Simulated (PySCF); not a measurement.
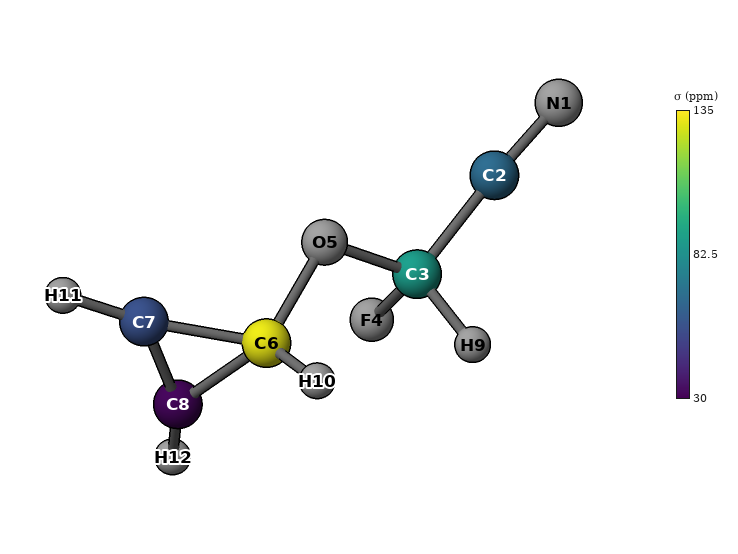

Atoms are coloured by their isotropic NMR shieldings (C only, the others grey). Geometry: a distorted geometry made from a computed GFN2-xTB structure, not a minimum. Method: GIAO PBE0/pcSseg-1 NMR shielding, non-relativistic, gas phase (PySCF 2.14.0).

Which C atom is the most shielded (lowest chemical shift)?

C6 (131.1 ppm).

Which C atom is the least shielded (highest chemical shift)?

C8 (32.4 ppm).

How wide is the range of C shifts?

98.7 ppm.

List the isotropic NMR shieldings of the C atoms.

```tsv
atom	σ (ppm)
C2	66.8
C3	87.6
C6	131.1
C7	56.3
C8	32.4
```

Timing: the PBE0/pcSseg-1 NMR shielding run behind this (12 atoms in its input) needed 12 s on one thread (processor not recorded).
